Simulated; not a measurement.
# The V2NS2 MXene monolayer between two gates

Aim: charge, voltage and capacitance of the V2NS2 MXene monolayer in a field-effect set-up.

Main program and level: unnamed code; plane-wave DFT, PBE-D3(BJ), built-in PAW.

**1. The structure**

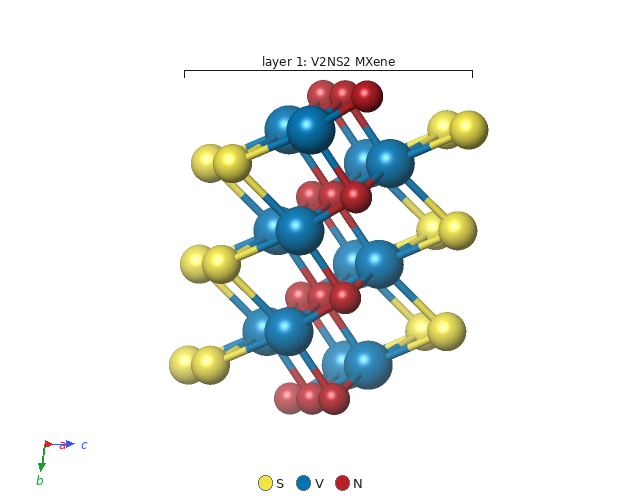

Start, viewed from the side, with the c axis across the page; sulfur yellow, vanadium blue, nitrogen red. 2×3×1 cells are drawn. Some periodic images of atoms are drawn too.

The cell holds 5 atoms: 2 S, 2 V and 1 N. Its edges and angles: a = 2.941 Å, b = 2.941 Å, c = 42.589 Å, α = 90.0°, β = 90.0°, γ = 120.0°. Vacuum lies along c.

**2. Relaxation**

The starting cell is a guess, so the in-plane lattice and the atoms are relaxed first, with the slab cut off from its images along the normal.

input.yaml reads:

```yaml
crystal:
  lattice:
    - [2.940652, 0.0, 0.0]
    - [-1.470326, 2.5466793357, 0.0]
    - [0.0, 0.0, 42.589237261]
  atoms:
    - { symbol: S, position: [0.3333333333, 0.6666666667, 0.4320340345] }
    - { symbol: V, position: [0.6666666667, 0.3333333333, 0.4727559588], spin: 2.0 }
    - { symbol: "N", position: [0.0, 0.0, 0.5] }
    - { symbol: V, position: [0.3333333333, 0.6666666667, 0.5272440412], spin: 2.0 }
    - { symbol: S, position: [0.6666666667, 0.3333333333, 0.5679659655] }
  periodic: [true, true, false]
magnetization:
  spin_polarized: true
kpoints:
  mp_grid: { grid: [12, 12, 1] }
hamiltonian:
  xc: pbe
  dispersion: d3bj
scf:
  occupations: { method: fermi_dirac, width: 0.05 }
  convergence: { dr2_threshold: 1.0e-09 }
relax:
  f_tol: 0.004
  max_steps: 90
  cell: {}
output:
  write_potential: true
  write_density: true
  volumetric_format: npy
```

Started as:

```console
> dft run input.yaml --threads 4 --pin off --max-ram 12288MiB --backend cpu --events-out ev --progress --plain --runs-dir out
```

Numbers of over 12 decimals in the logs are rounded to 6 here.

Log:

```text
Warning: relax.cell: scf.convergence.dr2_threshold = 1e-9 eV is looser than the 2.00561561724e-10 eV advised for a relaxation that steers and ends on the stress (1e-10 eV for each atom of the cell: 5, times the square of relax.cell.stress_2d_tol = 0.05 N/m over 15.8 Å (the atoms' height at the walk's start and 5 Å past either face), 3.167e-2 GPa, over a crystal's default 0.05). What an SCF threshold leaves in a stress goes as its square root, and in the free energy as the threshold itself, and one threshold admits the most on a small cell: [figures from the program's tests cut] Set scf.convergence.dr2_threshold to 2.00561561724e-10 eV or tighter. [rest of the remark cut]
Engine: dft, aarch64-unknown-linux-gnu
Pseudopotentials: kind: paw
Pseudopotential: S, paw, valence charge 6, recommended cutoff 420 eV (normal), S.paw
Pseudopotential: V, paw, valence charge 13, recommended cutoff 420 eV (normal), V.paw
Pseudopotential: N, paw, valence charge 5, recommended cutoff 420 eV (normal), N.paw
Functional definition: PBE
  parameter kappa = 0.804
  parameter beta = 0.066725
  exchange = pbe_x(kappa = kappa, mu = beta*pi^2/3)
  correlation = pbe_c(beta = beta)
Crystal: 5 atoms, lattice volume = 318.946 Å³
Basis set: ecut = 420 eV, 6143 PW (Γ), exchange–correlation on 40×40×576 points (8 copies of the dense FFT grid, shifted against one another)
Bands: 29, of which v1, the nominal top of the filled ones, is band 22 counted from 1 (21 counted from 0)
Symmetry: 12 space group operations
Space group: P-3m1 (ITA 164), of the structure as read, at distance tolerance 6.8e-5 Å
Magnetic group: BNS 164.85 (UNI 1315), of the structure as read, at distance tolerance 6.8e-5 Å
k-points: 19 of 144
Non-local potential: S, projectors of the file, l = 0: 2, l = 1: 2, l = 2: 2
Non-local potential: V, projectors of the file, l = 0: 3, l = 1: 2, l = 2: 3, l = 3: 1
Non-local potential: N, projectors of the file, l = 0: 2, l = 1: 2, l = 2: 1
PAW form: soft (Blöchl's): semilocal exchange-correlation on the pseudo side does not see the compensation charge
PAW one-centre angular grid: S, 110 points (default); XC on 64 Gauss nodes
PAW one-centre angular grid: V, 590 points (default); XC on 64 Gauss nodes
PAW one-centre angular grid: N, 110 points (default); XC on 64 Gauss nodes
Initial density: superposition of atomic densities (neutral atoms: chi_scale 0, normalization atom)
Starting moments: Σ|m| = 4 μB on 2 of 5 sites
Initial wavefunctions: pseudopotential atomic-orbital guess
Functional: x = pbe(κ = 0.804, μ = 0.219515), c = pbe(β = 0.066725)
SCF iter   1: F=—  HF=-8021.091261 eV  |F-HF|=—  |Δ(HF+E_count)|=         —  Δρ=3.85e-2 (↑3.85e-2 ↓2.46e-2)  dr2=1.32e1  dr2_m=1.02e0  M=1.909 μB ∫|m|=2.693 μB  β_m=0.30  ethr=3.10e-3  ⟨swp⟩=16.5  Hψ=9212  notcnv=0
Mixer restart at iter 1: flushing history
preconditioner: auto → LDOS  [metal: Δε(μ)=0.018 eV  Ē_g=9.091 eV  σ=0.050 eV  W_gap=0.09  n_scr=26 (ndim 8)  ℏωp=10.8 eV  f_vac=0.770  D(μ)=4.29/eV (n_scr^D=20)]
spin=Collinear: LDOS preconditioning applied to the charge; magnetization (m = ρ↑ − ρ↓) channel mixes plain (no charge-response kernel on spin).
SCF iter   2: F=—  HF=-8019.681076 eV  |F-HF|=—  |Δ(HF+E_count)|=    1.41e0  Δρ=2.85e-2 (↑2.85e-2 ↓1.81e-2)  dr2=6.64e0  dr2_m=6.11e-1  M=1.711 μB ∫|m|=2.567 μB  β_m=0.60  ethr=3.10e-3  ⟨swp⟩=3.2  Hψ=2207  notcnv=0  defer=37
SCF iter   3: F=—  HF=-8018.742401 eV  |F-HF|=—  |Δ(HF+E_count)|=   9.39e-1  Δρ=6.71e-3 (↑6.01e-3 ↓6.71e-3)  dr2=1.43e-1  dr2_m=8.82e-2  M=1.191 μB ∫|m|=1.953 μB  β_m=0.60  ethr=3.10e-3  ⟨swp⟩=4.0  Hψ=2895  notcnv=0  defer=33
SCF iter   4: F=—  HF=-8019.155983 eV  |F-HF|=—  |Δ(HF+E_count)|=         —  Δρ=1.53e-2 (↑1.47e-2 ↓1.53e-2)  dr2=1.64e-2  dr2_m=6.51e-1  M=0.261 μB ∫|m|=0.572 μB  β_m=1.00  ethr=3.32e-4  ⟨swp⟩=3.5  Hψ=2515  notcnv=0  defer=29  κ⁻¹=1.0e-2(r=2)
SCF iter   5: F=—  HF=-8019.016229 eV  |F-HF|=—  |Δ(HF+E_count)|=   1.40e-1  Δρ=3.17e-3 (↑2.76e-3 ↓3.17e-3)  dr2=1.34e-2  dr2_m=2.45e-2  M=0.122 μB ∫|m|=0.238 μB  β_m=0.60  ethr=1.16e-4  ⟨swp⟩=4.0  Hψ=2978  notcnv=0  defer=29
SCF iter   6: F=—  HF=-8019.014172 eV  |F-HF|=—  |Δ(HF+E_count)|=   2.06e-3  Δρ=1.93e-3 (↑1.42e-3 ↓1.93e-3)  dr2=3.68e-3  dr2_m=7.80e-3  M=0.074 μB ∫|m|=0.147 μB  β_m=0.80  ethr=3.12e-5  ⟨swp⟩=4.0  Hψ=2403  notcnv=0  defer=4
SCF iter   7: F=—  HF=-8019.014984 eV  |F-HF|=—  |Δ(HF+E_count)|=   8.12e-4  Δρ=4.17e-4 (↑3.74e-4 ↓4.17e-4)  dr2=2.51e-3  dr2_m=1.39e-4  M=0.011 μB ∫|m|=0.018 μB  β_m=0.72  ethr=8.56e-6  ⟨swp⟩=3.4  Hψ=2642  notcnv=0  defer=4
SCF iter   8: F=—  HF=-8019.014735 eV  |F-HF|=—  |Δ(HF+E_count)|=   2.50e-4  Δρ=1.23e-4 (↑9.31e-5 ↓1.23e-4)  dr2=1.54e-4  dr2_m=3.24e-6  M=0.002 μB ∫|m|=0.003 μB  β_m=0.76  ethr=5.84e-6  ⟨swp⟩=2.8  Hψ=1836  notcnv=0
SCF iter   9: F=—  HF=-8019.014746 eV  |F-HF|=—  |Δ(HF+E_count)|=   1.17e-5  Δρ=2.83e-5 (↑2.71e-5 ↓2.83e-5)  dr2=8.81e-6  dr2_m=9.42e-7  M=0.002 μB ∫|m|=0.002 μB  β_m=0.77  ethr=3.59e-7  ⟨swp⟩=3.3  Hψ=2348  notcnv=0
SCF iter  10: F=—  HF=-8019.014749 eV  |F-HF|=—  |Δ(HF+E_count)|=   2.80e-6  Δρ=1.06e-5 (↑1.06e-5 ↓1.01e-5)  dr2=2.16e-7  dr2_m=2.46e-7  M=0.001 μB ∫|m|=0.001 μB  β_m=0.83  ethr=2.05e-8  ⟨swp⟩=3.2  Hψ=2348  notcnv=0
SCF iter  11: F=—  HF=-8019.014750 eV  |F-HF|=—  |Δ(HF+E_count)|=   8.70e-7  Δρ=4.80e-6 (↑2.74e-6 ↓4.80e-6)  dr2=2.83e-8  dr2_m=3.48e-8  M=0.000 μB ∫|m|=0.000 μB  β_m=0.87  ethr=5.03e-10  ⟨swp⟩=3.6  Hψ=2696  notcnv=0
SCF iter  12: F=—  HF=-8019.014750 eV  |F-HF|=—  |Δ(HF+E_count)|=   8.27e-8  Δρ=1.01e-6 (↑1.01e-6 ↓8.37e-7)  dr2=2.09e-9  dr2_m=1.89e-9  M=0.000 μB ∫|m|=0.000 μB  β_m=0.90  ethr=6.58e-11  ⟨swp⟩=3.2  Hψ=2488  notcnv=0
SCF iter  13: F=—  HF=-8019.014750 eV  |F-HF|=—  |Δ(HF+E_count)|=   5.86e-9  Δρ=2.98e-7 (↑2.98e-7 ↓2.76e-7)  dr2=6.90e-10  dr2_m=1.37e-10  M=-0.000 μB ∫|m|=0.000 μB  β_m=0.84  ethr=4.86e-12  ⟨swp⟩=3.7  Hψ=2630  notcnv=0
SCF iter  14: F=-8019.014750 eV  HF=-8019.014750 eV  |F-HF|=1.74e-9  |Δ(HF+E_count)|=  3.41e-10  Δρ=8.60e-8 (↑8.60e-8 ↓6.90e-8)  dr2=4.10e-11  dr2_m=4.15e-12  M=-0.000 μB ∫|m|=0.000 μB  ethr=1.60e-12  ⟨swp⟩=8.5  Hψ=8243  notcnv=0
WARN: the starting moments were not kept: the SCF closed with an absolute magnetisation of 5.8e-6 μB, where they sum to 4 μB in size (2 sites). That is at most 0.1 of that sum. Measured as dr2_m measures the in/out step, that magnetisation stands 5.9e-12 eV from none, at or under the dr2_threshold of 1.0e-9 eV: it is no larger than a step whose dr2_m would equal this threshold. The system may hold no moment; this SCF [...]
SCF 1 converged in 14 iterations: F = -8019.014750 eV  dr2 = 4.10e-11
[...]
relax step   5: F+E_penalty+E_count = -8019.47746239 eV  Δ(F+E_penalty+E_count) = +1.965e-5 eV  max|allowed force component| = 4.573e-3 eV/Å  Δτ_max = 0.0045 Å  P = -0.039 N/m  Ω = 340.222 Å³  energy of the carried Pulay correction = -4.959e-3 eV  fix = [c, alpha, beta]  reactions: c -0.000 N/m  (8 SCF iters, accepted)
[...]
relax step   6: F+E_penalty+E_count = -8019.47751031 eV  Δ(F+E_penalty+E_count) = -4.792e-5 eV  max|allowed force component| = 8.016e-4 eV/Å  Δτ_max = 0.0010 Å  P = +0.007 N/m  Ω = 340.052 Å³  energy of the carried Pulay correction = -4.920e-3 eV  fix = [c, alpha, beta]  reactions: c +0.000 N/m  (7 SCF iters, accepted)
[...]
relax step   7: F+E_penalty+E_count = -8019.48482231 eV  Δ(F+E_penalty+E_count) = -7.312e-3 eV  max|allowed force component| = 9.449e-4 eV/Å  Δτ_max = 0.0000 Å  P = +0.170 N/m  Ω = 340.052 Å³  fix = [c, alpha, beta]  reactions: c +0.000 N/m  stress off target by 1.70e-1 N/m on what of the cell is left free  SCF on the basis re-selected at this cell (its energy is not comparable with the rows above)  (6 SCF iters)
[...]
relax step   8: F+E_penalty+E_count = -8019.48477431 eV  Δ(F+E_penalty+E_count) = +4.801e-5 eV  max|allowed force component| = 1.974e-3 eV/Å  Δτ_max = 0.0013 Å  P = -0.005 N/m  Ω = 340.510 Å³  energy of the carried Pulay correction = -1.057e-4 eV  fix = [c, alpha, beta]  reactions: c -0.000 N/m  (8 SCF iters, accepted)
iter 1 solved again at ethr=1.07e-7 eV; its pass at ethr=3.10e-3 eV (dr2=4.59e-5 eV) is discarded
SCF iter   1: F=—  HF=-8019.484673 eV  |F-HF|=—  |Δ(HF+E_count)|=         —  Δρ=4.31e-6 (↑4.31e-6 ↓4.31e-6)  dr2=2.05e-8  dr2_m=3.09e-12  M=-0.000 μB ∫|m|=0.000 μB  β_m=0.65  ethr=1.07e-7  ⟨swp⟩=6.7  Hψ=14858  notcnv=0
preconditioner: auto → LDOS  [metal: Δε(μ)=0.020 eV  Ē_g=7.833 eV  σ=0.050 eV  W_gap=0.10  n_scr=22 (ndim 8)  ℏωp=10.5 eV  f_vac=0.788  D(μ)=2.85/eV (n_scr^D=16)]
spin=Collinear: LDOS preconditioning applied to the charge; magnetization (m = ρ↑ − ρ↓) channel mixes plain (no charge-response kernel on spin).
SCF iter   2: F=—  HF=-8019.484866 eV  |F-HF|=—  |Δ(HF+E_count)|=   1.93e-4  Δρ=1.57e-6 (↑1.57e-6 ↓1.57e-6)  dr2=1.03e-8  dr2_m=7.81e-13  M=-0.000 μB ∫|m|=0.000 μB  β_m=0.45  ethr=4.76e-11  ⟨swp⟩=5.0  Hψ=3684  notcnv=0
SCF iter   3: F=—  HF=-8019.484876 eV  |F-HF|=—  |Δ(HF+E_count)|=   9.58e-6  Δρ=1.08e-6 (↑1.08e-6 ↓1.07e-6)  dr2=1.67e-9  dr2_m=5.11e-13  M=-0.000 μB ∫|m|=0.000 μB  β_m=0.58  ethr=2.40e-11  ⟨swp⟩=3.3  Hψ=2000  notcnv=0
SCF iter   4: F=-8019.484892 eV  HF=-8019.484891 eV  |F-HF|=9.90e-7  |Δ(HF+E_count)|=   1.57e-5  Δρ=1.84e-7 (↑1.84e-7 ↓1.82e-7)  dr2=1.61e-10  dr2_m=8.81e-14  M=-0.000 μB ∫|m|=0.000 μB  ethr=2.33e-12  ⟨swp⟩=13.1  Hψ=9584  notcnv=0
the starting moments were not kept: the SCF closed with an absolute magnetisation of 9.3e-7 μB, where they sum to 4 μB in size (2 sites). That is at most 0.1 of that sum. Measured as dr2_m measures the in/out step, that magnetisation stands 2.6e-13 eV from none, at or under the dr2_threshold of 1.0e-9 eV: it is no larger than a step whose dr2_m would equal this threshold.
SCF 9 converged in 4 iterations: F = -8019.484892 eV  dr2 = 1.61e-10
relax step   9: F+E_penalty+E_count = -8019.48489220 eV  Δ(F+E_penalty+E_count) = -1.179e-4 eV  max|allowed force component| = 1.985e-3 eV/Å  Δτ_max = 0.0000 Å  P = -0.003 N/m  Ω = 340.510 Å³  fix = [c, alpha, beta]  reactions: c -0.000 N/m  stress off target by 2.98e-3 N/m on what of the cell is left free  SCF on the basis re-selected at this cell (its energy is not comparable with the rows above)  (4 SCF iters)
basis re-selected at this cell: Δ(F+E_penalty+E_count) = -1.179e-4 eV, ΔP = +0.002 N/m vs the last step (what re-selecting the basis moved, of the pressure what is left beyond the Pulay correction that the steps carried, after the strain that the cell walked since its last selection, with what the two solves' SCF thresholds leave and, on support functions, any second-order correction that the steps lacked; it is no m [...]
WARN: The output density's exchange-correlation potential varies sharply where the density is thin. Do not read a vacuum level from v_tot or v_xc, or from such a field of the output density. On a cell that repeats whose density bears no net charge and no dipole along the vacuum's axis use v_es (v_loc + v_h of the components); under efield.dipole_correction with no amplitude use v_es + v_field, which holds any externa [...]
SCF converged after 4 iterations
Magnetization: -0.0000 μB (21.5000 up, 21.5000 down)
Absolute magnetization: 0.0000 μB (∫|ρ↑−ρ↓|, with the PAW one-centre terms)
Spin contamination: 0.0000 ħ² per cell (⟨S²⟩ above its minimum at these occupations)
Per-site moments (μB) at R_I (Å): [(1.5880743715602946e-9, 0.973020), (-2.8092484380196327e-7, 0.841292), (8.286454518396886e-8, 0.841292), (-2.80924843793902e-7, 0.841292), (1.5880743619244043e-9, 0.973020)]
Free energy (F): -8019.484892 eV
Harris-Foulkes:  -8019.484891 eV  (|F-HF|=9.90e-7)
Internal energy: -8019.461984 eV  (E = F + TS)
E sigma→0 (E₀):  -8019.473438 eV
Entropy (-TS):   -0.022909 eV (-4.582 meV/atom)
Fermi energy:    -5.271625 eV
--- Per-component energies (eV) ---
  E_band       = -1122.547907
  E_kinetic    = 1022.451762
  E_local      = -185192.016013  (includes V_loc(G=0)·N_el)
  E_nonlocal   = 8.729556
  E_hartree    = 92023.358545
  E_xc         = -517.853739
  E_vxc        = -585.723361  (∫ρ·V_xc dr)
  E_paw        = -3552.180981  (= ΣΔE_a)
  E_vpaw       = -422.708915  (= ΣTr[D̂ρ^β])
  E_aug_tail   = 0.000642  (compensation charges beyond the density's cutoff)
  E_ewald      = 88189.870956
  E_disp       = -1.822711  (pairwise vdW)
  E_smearing   = -0.022909  (= −TS)
  E_closure    = -0.000000  (closes the sum)
  Σ components = -8019.484892   (vs F -8019.484892, Δ=0.00e0)
--- Forces (eV/Å), atoms counted from 1 ---
  atom   1  S      0.00000000     0.00000000     0.00023779
  atom   2  V      0.00000000    -0.00000000     0.00198464
  atom   3  N     -0.00000000    -0.00000000     0.00000000
  atom   4  V      0.00000000     0.00000000    -0.00198464
  atom   5  S      0.00000000    -0.00000000    -0.00023779
  max |Σ_I F_I| component: 2.95e-17 eV/Å
--- 2D stress c σ (N/m, compression-positive) ---
       -0.002982      -0.000000       0.000000
        0.000000      -0.002982      -0.000000
        0.000000      -0.000000      -0.000000
  P = ½ c Tr σ = -0.0030 N/m
--- Band table (eV; the first three rows and the last of 38) ---
  k-point 0 ↑: bands = [... 18 lower, -6.5037, -6.5037, -5.8409, -5.0612, -5.0612, -4.7421, -4.7421, -4.3331, ... 3 higher]
  k-point 1 ↑: bands = [... 18 lower, -6.7393, -6.6986, -6.0419, -5.0919, -5.0898, -4.7225, -4.5463, -4.0670, ... 3 higher]
  k-point 2 ↑: bands = [... 18 lower, -7.1403, -6.7888, -6.5390, -5.2484, -5.0702, -4.6159, -4.0845, -3.8826, ... 3 higher]
  k-point 18 ↓: bands = [... 18 lower, -8.6925, -8.6925, -5.3941, -5.3941, -5.2644, -4.0932, -4.0932, -3.7755, ... 3 higher]
  the weakly bound empty levels are not read free of the cell's end (no_gap_told)
--- Relaxed structure (7 steps of the walk, 7 accepted, 2 SCFs on fresh bases) ---
  F+E_penalty+E_count = -8019.48489220 eV   max|allowed force component| = 1.985e-3 eV/Å   (the final SCF, on the basis selected at the relaxed cell)
  cell:  # Å, volume = 340.5099 Å³
    - [3.038433, 0, 0]
    - [-1.519216, 2.631360, 0]
    - [0, 0, 42.589237261]
  atoms:
    - { symbol: S, position: [0.333333, 0.666667, 0.438547] }
    - { symbol: V, position: [0.666667, 0.333333, 0.475574] }
    - { symbol: N, position: [0, 0, 0.5] }
    - { symbol: V, position: [0.333333, 0.666667, 0.524426] }
    - { symbol: S, position: [0.666667, 0.333333, 0.561453] }
```

Run time: 57 s. Hardware: 4 threads of Arm Neoverse V2, shared host; peak memory 0.89 GiB.

Step by step:

```tsv
step	energy less that of the first step (eV)	largest force component (eV/Å)	volume (Å³)
1	0.0000	1.5923	318.95
2	-0.4115	0.3509	330.89
3	-0.4472	0.2420	343.39
4	-0.4627	0.0256	339.59
5	-0.4627	0.0046	340.22
6	-0.4628	0.0008	340.05
7*	-0.4701	0.0009	340.05
8	-0.4700	0.0020	340.51
9*	-0.4701	0.0020	340.51
```

Relaxation steps marked * repeat the geometry before them on a plane-wave basis chosen anew for their cell, so energy and pressure can jump there.

The run keeps the 12 symmetry operations that it works with, so distortions that break them were not tested.

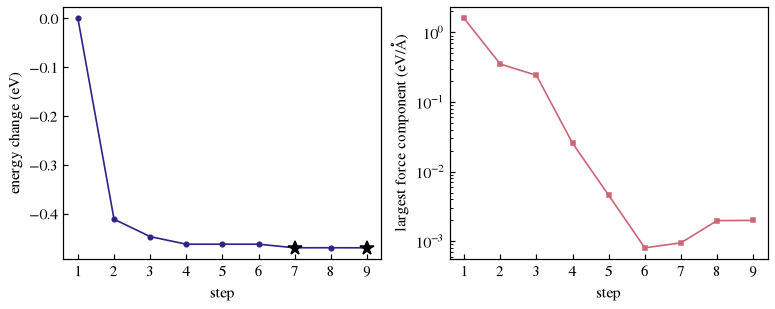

Energy and largest force along the relaxation. Stars mark steps on a basis chosen anew.

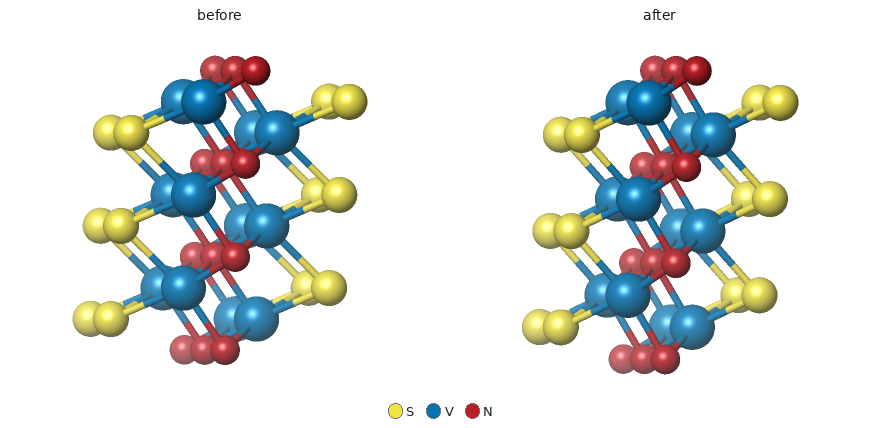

The structure before and after the relaxation, drawn at the same scale.

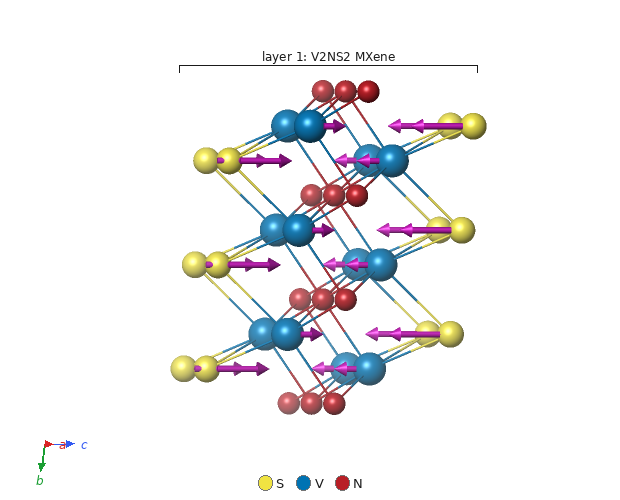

Displacements in the relaxation, exaggerated, measured against the changing cell; the longest in the cell stands for 0.28 Å. 2×3×1 cells are drawn. Some periodic images of atoms are drawn too.

```tsv
cell as run	before	after	change
a (Å)	2.941	3.038	+3.3 %
b (Å)	2.941	3.038	+3.3 %
```

The atoms that moved most (Å, along periodic axes as changes of fractional coordinates times the final cell, across vacuum about the mean position):

```tsv
atom	dx	dy	dz	length
S1	0.000	0.000	0.277	0.277
S5	0.000	0.000	-0.277	0.277
V2	0.000	0.000	0.120	0.120
V4	0.000	0.000	-0.120	0.120
```

Final coordinates:

```xyz
5
Lattice="3.0384 0.0000 0.0000 -1.5192 2.6314 0.0000 0.0000 0.0000 42.5892" Properties=species:S:1:pos:R:3
S     0.0000    1.7542   18.6774
V     1.5192    0.8771   20.2543
N     0.0000    0.0000   21.2946
V     0.0000    1.7542   22.3349
S     1.5192    0.8771   23.9118
```

This step gave:

- energy at zero smearing: -8019.4734 eV

The lattice constant a goes from 2.941 to 3.038 Å.

[end of part 1 of 3]

[Logs are printed without paths, hosts, clocks, repeated set-up lines and the standing remarks that a program may print on its own settings, such as how far it seeks lower states.]

[Hosts, paths, dates, database ids (printed as entryN), source tags and the programs' standing remarks are cut or masked in the printed files.]

[Maps of the electrostatic potential energy from the program leave out the sawtooth potential of an applied field or a dipole correction, so their vacuum need not be flat; planar profiles and work functions include it.]
